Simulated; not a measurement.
**What do other settings change for h-BN/fluorographene heterobilayer (74 atoms)?**

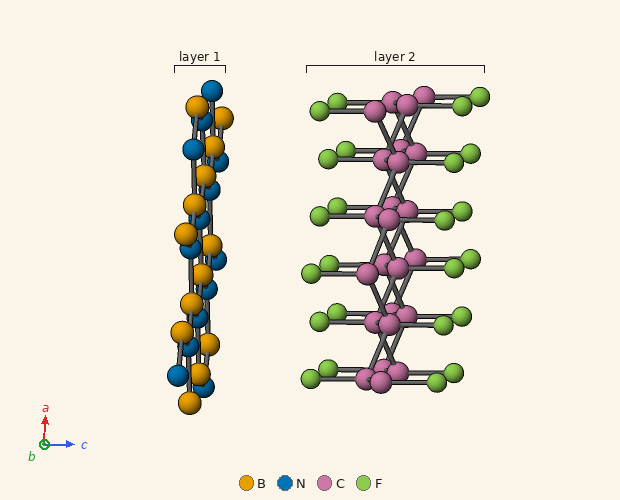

The cell (boron orange, nitrogen blue, carbon pink, fluorine green).

The cell holds 74 atoms: 13 B, 13 N, 24 C and 24 F. Its edges and angles: a = 9.018 Å, b = 9.017 Å, c = 22.340 Å, α = 90.0°, β = 90.0°, γ = 120.0°. It derives from BN and CF. 13 cells of h-BN (a = 2.504 Å, strained -0.12 %) and 12 cells of fluorographene (a = 2.6 Å, +0.12 %) on one hexagonal cell, twist 16.10 deg; facing planes 3.1 Å apart; 16 Å of vacuum; displaced by a Gaussian of 0.01 Å. Regions: layer 1, 26 atoms (13 B and 13 N); layer 2, 48 atoms (24 C and 24 F). Vacuum lies along c.

Geometry: as built.

Reference run: Kohn-Sham DFT, PBE+D4, PAW (set soft_2), plane waves, cutoff 420 eV, k-mesh 2×2×1, fermi-dirac smearing of 0.05 eV.

| Item | Value |
| --- | --- |
| r.m.s. force component | 0.391 eV/Å |
| gap (highest filled to lowest empty level) | 1.569 eV |
| SCF cycles | 9 |
| time | 67 s on 4 threads of Arm Neoverse V2, shared host |

Variants, in no order:
A. functional BLYP+D4
B. k-mesh 3×3×1
C. functional RPBE+D4
D. isolated slab (cell lengthened by the program)

Q: Order the variants from the smallest to the largest r.m.s. change of the forces.

B, D, C, A.

| variant | Δ force, r.m.s. (meV/Å) | share of r.m.s. force (%) |
| --- | --- | --- |
| B. k-mesh 3×3×1 | 0.254 | 0.0649 |
| D. isolated slab (cell lengthened by the program) | 1.03 | 0.263 |
| C. functional RPBE+D4 | 60.1 | 15.4 |
| A. functional BLYP+D4 | 121 | 31.0 |

[Hosts, paths, dates, database ids (printed as entryN), source tags and the programs' standing remarks are cut or masked in the printed files.]
